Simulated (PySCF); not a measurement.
# ErCl₃: ligand-field states

Wanted: ligand-field states for ErCl₃.

Programs: PySCF 2.14.0, with routines of our own; each step states its level. All values are computed. Atoms count from 0.

## 1. The system as given

4 atoms, charge 0, states of the metal's open shell are computed; geometry from: model geometry, bond lengths from ionic radii.

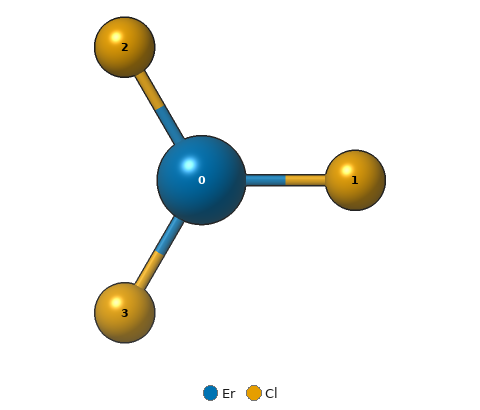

The starting geometry (erbium blue, chlorine amber); sticks join atoms by distance alone.

## 2. Ligand-field states: state-averaged CASSCF

Job settings and geometry (Å):

```
{"job": {"kind": "lf", "basis": {"metal": "x2c-TZVPall", "ligand": "x2c-SVPall"}, "nevpt": false}, "charge": 0, "metal": "Er", "open_shell": "f11"}
Er     0.000000     0.000000     0.000000
Cl     2.420000     0.000000     0.000000
Cl    -1.210000     2.095781     0.000000
Cl    -1.210000    -2.095781     0.000000
```

Method: state-averaged CASSCF of the metal f shell, state-interaction spin-orbit coupling.

On the command line:

```bash
> OMP_NUM_THREADS=1 python lf_run.py task.json out
```

This one command runs all jobs of the session in turn.

Standard output:

```text
basis functions 158, electrons 119, active (11e, 7o)
stage 1: DIIS on the effective Fock matrix, level shift 0.30
cycle   1  E = -14424.6937508329  dE = -1.442e+04  max|g| = 1.058e+01
cycle   2  E = -14339.4233601217  dE =  8.527e+01  max|g| = 1.159e+01
cycle   3  E = -13962.7130451325  dE =  3.767e+02  max|g| = 2.777e+01
cycle   4  E = -14440.9081109539  dE = -4.782e+02  max|g| = 6.674e+00
cycle   5  E = -14450.2442154506  dE = -9.336e+00  max|g| = 5.200e+00
cycle   6  E = -14463.5715681717  dE = -1.333e+01  max|g| = 1.416e+00
cycle   7  E = -14464.3685693990  dE = -7.970e-01  max|g| = 4.205e-01
cycle   8  E = -14464.6172568264  dE = -2.487e-01  max|g| = 2.040e-01
cycle   9  E = -14464.7210647769  dE = -1.038e-01  max|g| = 3.182e-01
cycle  10  E = -14464.7782936894  dE = -5.723e-02  max|g| = 2.441e-01
cycle  11  E = -14464.3044722804  dE =  4.738e-01  max|g| = 4.049e-01
cycle  12  E = -14463.1650243730  dE =  1.139e+00  max|g| = 1.107e+00
cycle  13  E = -14462.1460328881  dE =  1.019e+00  max|g| = 1.677e+00
cycle  14  E = -14461.3032065624  dE =  8.428e-01  max|g| = 2.049e+00
cycle  15  E = -14460.8664931145  dE =  4.367e-01  max|g| = 2.225e+00
stage 2: quasi-Newton rotations from the point of smallest gradient
cycle  17  E = -14464.7639372007  dE = -1.467e-01  max|g| = 1.383e-01
cycle  19  E = -14464.8071600629  dE = -4.322e-02  max|g| = 4.983e-02
cycle  20  E = -14464.8191000249  dE = -1.194e-02  max|g| = 8.632e-02
cycle  22  E = -14464.8251024213  dE = -6.002e-03  max|g| = 5.344e-02
cycle  23  E = -14464.8256047784  dE = -5.024e-04  max|g| = 2.226e-02
cycle  24  E = -14464.8258331688  dE = -2.284e-04  max|g| = 2.673e-03
cycle  25  E = -14464.8258433200  dE = -1.015e-05  max|g| = 8.582e-04
cycle  26  E = -14464.8258450574  dE = -1.737e-06  max|g| = 2.166e-04
cycle  27  E = -14464.8258452709  dE = -2.134e-07  max|g| = 5.278e-05
cycle  28  E = -14464.8258452802  dE = -9.384e-09  max|g| = 1.120e-05
cycle  29  E = -14464.8258452806  dE = -3.147e-10  max|g| = 4.169e-06
converged average energy = -14464.8258452806

 mult deg   label        CASSCF/cm-1   NEVPT2/cm-1
   4   2   4I                  0.0
   4   2   4E'               176.2
   4   2   4E''              243.3
   4   1   4A2'              312.4
   4   1   4A1'              341.1
   4   2   4E''              433.7
   4   2   4E'               523.8
   4   1   4A1''             559.1
   2   1   2A2''           17997.4
   2   2   2E'             18006.5
   2   2   2E''            18041.5
   2   2   2H              18102.8
   4   1   4A2''           18149.3
   2   2   2E''            18168.3
   4   2   4E'             18191.0
   2   2   2E'             18235.3
   4   2   4E''            18294.1
   4   1   4A1''           18405.9
   4   1   4A2'            18730.9
   4   1   4A1'            18751.8
   2   1   2A1''           23707.0
   2   2   2E'             23766.2
   2   2   2E''            23924.9
   2   1   2A2'            24144.0
   2   1   2A1'            24147.2
   2   2   2E''            24405.3
   2   2   2E'             26259.1
   2   2   2K              26594.3
   2   2   2E'             26927.7
   2   2   2E''            27230.4
   2   1   2A2'            27471.8
   2   1   2A1'            27484.5
   2   2   2E''            27657.1
   2   2   2E'             27764.0
   2   1   2A2''           27799.5
   4   1   4A1''           28709.4
   4   2   4E'             28733.7
   4   2   4E''            28785.4
   4   2   4E''            28823.3
   4   1   4A2'            28933.8
   4   1   4A1'            28956.9
   2   2   2E'             32696.1
   2   1   2A1''           32744.5
   2   1   2A2''           32971.7
   2   2   2E''            33527.9
   2   2   2E'             33642.3
   2   2   2E''            43123.0
   2   2   2I              43392.9
   2   2   2E'             43583.7
   2   2   2E'             43770.2
   2   2   2E''            43779.2
   2   1   2A2'            43925.1
   2   1   2A1'            43925.3
   2   2   2E''            44024.4
   2   2   2E'             44082.6
   2   1   2A1''           44101.4
   2   1   2A2''           44403.6
   2   1   2A1''           44403.8
   2   2   2E'             44947.2
   2   2   2E''            45377.6

spin-orbit levels / cm-1
      0.00  x2  4I 0.98
    147.23  x2  4E' 0.77 4I 0.20
    227.66  x2  4E'' 0.61 4E' 0.34
    297.63  x2  4E'' 0.43 4A2' 0.24 4A1' 0.23
    374.65  x2  4E'' 0.34 4A2' 0.27 4A1' 0.20
    456.77  x2  4E'' 0.49 4E' 0.25 4A1' 0.15
    523.30  x2  4E' 0.46 4E'' 0.30 4A1'' 0.18
    561.66  x2  4E' 0.48 4A1'' 0.42 4E'' 0.08
   6498.62  x2  4I 0.79 4E' 0.21
   6620.64  x2  4E' 0.39 4E'' 0.34 4I 0.26
   6714.39  x2  4E' 0.38 4A2' 0.22 4A1' 0.21
   6799.16  x2  4E'' 0.45 4E'' 0.42 4E' 0.09
   6877.08  x2  4E' 0.45 4A2' 0.19 4A1' 0.18
   6939.15  x2  4A1'' 0.42 4E'' 0.30 4A1' 0.12
   6974.37  x2  4E' 0.57 4E'' 0.31 4A1'' 0.11
  10538.70  x2  4I 0.63 4E' 0.23 2E' 0.10
  10646.18  x2  4E'' 0.32 4E' 0.30 4I 0.18
  10734.86  x2  4E' 0.29 4A1' 0.17 4A2' 0.17
  10808.26  x2  4E'' 0.36 4E'' 0.29 4E' 0.23
  10863.86  x2  4A1'' 0.29 4E' 0.21 4A1' 0.19
  10895.48  x2  4E' 0.39 4E'' 0.37 4A1'' 0.12
  13345.43  x2  4I 0.59 2E' 0.15 4E' 0.15
  13463.69  x2  4E' 0.43 4E'' 0.25 2E'' 0.14
  13515.62  x2  4E'' 0.31 4A1' 0.16 4E'' 0.13
  13590.18  x2  4E'' 0.29 4E' 0.19 4A1' 0.11
  13655.03  x2  4E' 0.37 4A1'' 0.24 4E'' 0.14
  18920.45  x2  4E' 0.30 4A2'' 0.30 2A1'' 0.14
  18961.67  x2  4E' 0.34 2E' 0.17 4A2'' 0.15
  19047.40  x2  4E'' 0.32 4E' 0.26 2E'' 0.19
  19201.09  x2  4E'' 0.43 2A2' 0.11 2A1' 0.11
```

Wall time 19 s (1 thread of Arm Neoverse V2, shared host); peak memory 0.43 GiB.

Key values:

| quantity | value |
| --- | --- |
| spin-orbit constant ζ | 2388 cm⁻¹ |

Powder susceptibility:

| T (K) | χT (cm³ K/mol) | μ(eff) |
| --- | --- | --- |
| 2 | 10.057 | 8.97 |
| 5 | 10.095 | 8.98 |
| 10 | 10.159 | 9.01 |
| 20 | 10.287 | 9.07 |
| 30 | 10.413 | 9.12 |
| 50 | 10.640 | 9.22 |
| 75 | 10.854 | 9.32 |
| 100 | 10.998 | 9.38 |
| 150 | 11.164 | 9.45 |
| 200 | 11.247 | 9.48 |
| 250 | 11.294 | 9.50 |
| 300 | 11.323 | 9.52 |

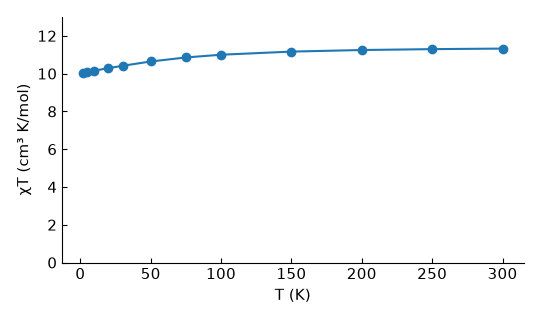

χT against temperature.

Orbitals, density, ELF and potential are computed afterwards from the orbital file.

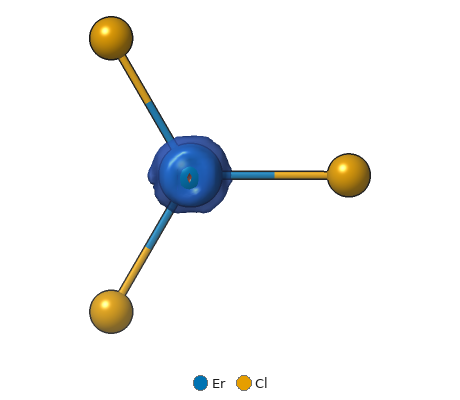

Spin density at ±0.5 e/Å³ (alpha excess blue, beta excess red).

In these pictures sticks join atoms by distance alone, so bonds to metals can be missing or extra.

## 3. Ligand-field states: state-averaged CASSCF (basis x2c-TZVPPall on the metal, x2c-SVPall on the rest)

Job settings and geometry (Å):

```
{"job": {"kind": "lf", "basis": {"metal": "x2c-TZVPPall", "ligand": "x2c-SVPall"}, "nevpt": false}, "charge": 0, "metal": "Er", "open_shell": "f11"}
Er     0.000000     0.000000     0.000000
Cl     2.420000     0.000000     0.000000
Cl    -1.210000     2.095781     0.000000
Cl    -1.210000    -2.095781     0.000000
```

Level: state-averaged CASSCF of the metal f shell, state-interaction spin-orbit coupling.

Standard output:

```text
basis functions 167, electrons 119, active (11e, 7o)
stage 1: DIIS on the effective Fock matrix, level shift 0.30
cycle   1  E = -14424.6938233265  dE = -1.442e+04  max|g| = 1.058e+01
cycle   2  E = -14339.4186243608  dE =  8.528e+01  max|g| = 1.159e+01
cycle   3  E = -13962.7117556836  dE =  3.767e+02  max|g| = 2.776e+01
cycle   4  E = -14440.8119789223  dE = -4.781e+02  max|g| = 6.687e+00
cycle   5  E = -14450.2017692729  dE = -9.390e+00  max|g| = 5.204e+00
cycle   6  E = -14463.5920381142  dE = -1.339e+01  max|g| = 1.383e+00
cycle   7  E = -14464.3916788998  dE = -7.996e-01  max|g| = 3.952e-01
cycle   8  E = -14464.6071124798  dE = -2.154e-01  max|g| = 1.820e-01
cycle   9  E = -14464.7233450453  dE = -1.162e-01  max|g| = 3.321e-01
cycle  10  E = -14464.7523840718  dE = -2.904e-02  max|g| = 2.315e-01
cycle  11  E = -14464.6687487384  dE =  8.364e-02  max|g| = 2.389e-01
cycle  12  E = -14463.8544447716  dE =  8.143e-01  max|g| = 6.665e-01
cycle  13  E = -14462.7368220774  dE =  1.118e+00  max|g| = 1.291e+00
cycle  14  E = -14462.0575120581  dE =  6.793e-01  max|g| = 1.643e+00
cycle  15  E = -14461.7813350508  dE =  2.762e-01  max|g| = 1.775e+00
stage 2: quasi-Newton rotations from the point of smallest gradient
cycle  17  E = -14464.7493794239  dE = -1.423e-01  max|g| = 1.654e-01
cycle  18  E = -14464.7652537709  dE = -1.587e-02  max|g| = 3.573e-01
cycle  21  E = -14464.8159753906  dE = -5.072e-02  max|g| = 1.069e-01
cycle  22  E = -14464.8254641732  dE = -9.489e-03  max|g| = 1.601e-02
cycle  23  E = -14464.8258113224  dE = -3.471e-04  max|g| = 7.310e-03
cycle  24  E = -14464.8258522119  dE = -4.089e-05  max|g| = 2.071e-03
cycle  25  E = -14464.8258543387  dE = -2.127e-06  max|g| = 2.135e-04
cycle  26  E = -14464.8258545005  dE = -1.618e-07  max|g| = 1.817e-04
cycle  27  E = -14464.8258545193  dE = -1.881e-08  max|g| = 3.322e-05
cycle  28  E = -14464.8258545201  dE = -8.622e-10  max|g| = 3.978e-06
converged average energy = -14464.8258545201

 mult deg   label        CASSCF/cm-1   NEVPT2/cm-1
   4   2   4I                  0.0
   4   2   4E'               171.4
   4   2   4E''              234.7
   4   1   4A2'              300.5
   4   1   4A1'              330.4
   4   2   4E''              420.7
   4   2   4E'               509.6
   4   1   4A1''             544.6
   2   1   2A2''           17990.7
   2   2   2E'             17999.8
   2   2   2E''            18034.3
   2   2   2H              18094.6
   4   1   4A2''           18149.3
   2   2   2E''            18158.6
   4   2   4E'             18190.2
   2   2   2E'             18223.1
   4   2   4E''            18288.9
   4   1   4A1''           18397.4
   4   1   4A2'            18713.1
   4   1   4A1'            18734.6
   2   1   2A1''           23706.7
   2   2   2E'             23764.4
   2   2   2E''            23918.8
   2   1   2A2'            24131.5
   2   1   2A1'            24134.7
   2   2   2E''            24384.0
   2   2   2E'             26277.9
   2   2   2K              26601.3
   2   2   2E'             26924.7
   2   2   2E''            27219.0
   2   1   2A2'            27453.8
   2   1   2A1'            27466.6
   2   2   2E''            27634.5
   2   2   2E'             27738.6
   2   1   2A2''           27773.2
   4   1   4A1''           28701.1
   4   2   4E'             28724.1
   4   2   4E''            28774.1
   4   2   4E''            28810.9
   4   1   4A2'            28918.7
   4   1   4A1'            28942.6
   2   2   2E'             32701.7
   2   1   2A1''           32748.5
   2   1   2A2''           32972.2
   2   2   2E''            33506.4
   2   2   2E'             33621.3
   2   2   2E''            43163.2
   2   2   2I              43403.6
   2   2   2E'             43590.4
   2   2   2E''            43780.5
   2   2   2E'             43791.6
   2   2   2I              43921.4
   2   2   2E''            44016.4
   2   2   2E'             44071.7
   2   1   2A1''           44089.5
   2   1   2A2''           44406.2
   2   1   2A1''           44406.4
   2   2   2E'             44934.4
   2   2   2E''            45352.2
   2   2   2L              45658.0

spin-orbit levels / cm-1
      0.00  x2  4I 0.98
    143.26  x2  4E' 0.77 4I 0.20
    220.37  x2  4E'' 0.61 4E' 0.34
    287.66  x2  4E'' 0.43 4A2' 0.24 4A1' 0.23
    362.53  x2  4E'' 0.34 4A2' 0.28 4A1' 0.20
    443.38  x2  4E'' 0.49 4E' 0.25 4A1' 0.15
    508.85  x2  4E' 0.46 4E'' 0.30 4A1'' 0.18
    546.72  x2  4E' 0.48 4A1'' 0.42 4E'' 0.08
   6497.31  x2  4I 0.79 4E' 0.21
   6615.49  x2  4E' 0.40 4E'' 0.34 4I 0.26
   6706.03  x2  4E' 0.38 4A2' 0.22 4A1' 0.20
   6788.34  x2  4E'' 0.45 4E'' 0.42 4E' 0.09
   6864.51  x2  4E' 0.45 4A2' 0.20 4A1' 0.18
   6925.37  x2  4A1'' 0.42 4E'' 0.30 4A1' 0.12
   6959.99  x2  4E' 0.57 4E'' 0.31 4A1'' 0.11
  10535.45  x2  4I 0.63 4E' 0.23 2E' 0.10
  10639.45  x2  4E'' 0.32 4E' 0.30 4I 0.18
  10725.34  x2  4E' 0.29 4A1' 0.17 4A2' 0.17
  10796.84  x2  4E'' 0.36 4E'' 0.29 4E' 0.23
  10851.20  x2  4A1'' 0.29 4E' 0.21 4A1' 0.19
  10882.20  x2  4E' 0.39 4E'' 0.37 4A1'' 0.12
  13341.23  x2  4I 0.59 2E' 0.16 4E' 0.15
  13455.74  x2  4E' 0.43 4E'' 0.25 2E'' 0.13
  13505.57  x2  4E'' 0.30 4A1' 0.17 4E'' 0.13
  13578.41  x2  4E'' 0.29 4E' 0.19 4A1' 0.11
  13642.48  x2  4E' 0.37 4A1'' 0.24 4E'' 0.14
  18918.76  x2  4E' 0.30 4A2'' 0.30 2A1'' 0.14
  18958.83  x2  4E' 0.34 2E' 0.17 4A2'' 0.15
  19042.06  x2  4E'' 0.32 4E' 0.26 2E'' 0.19
  19191.21  x2  4E'' 0.43 2A2' 0.11 2A1' 0.11
```

It took 22 s on 1 thread of Arm Neoverse V2, shared host; peak memory 0.46 GiB.

Key values:

| quantity | value |
| --- | --- |
| spin-orbit constant ζ | 2388 cm⁻¹ |

Powder susceptibility:

| T (K) | χT (cm³ K/mol) | μ(eff) |
| --- | --- | --- |
| 2 | 10.058 | 8.97 |
| 20 | 10.294 | 9.07 |
| 100 | 11.012 | 9.38 |
| 300 | 11.327 | 9.52 |

[end of part 1 of 2]
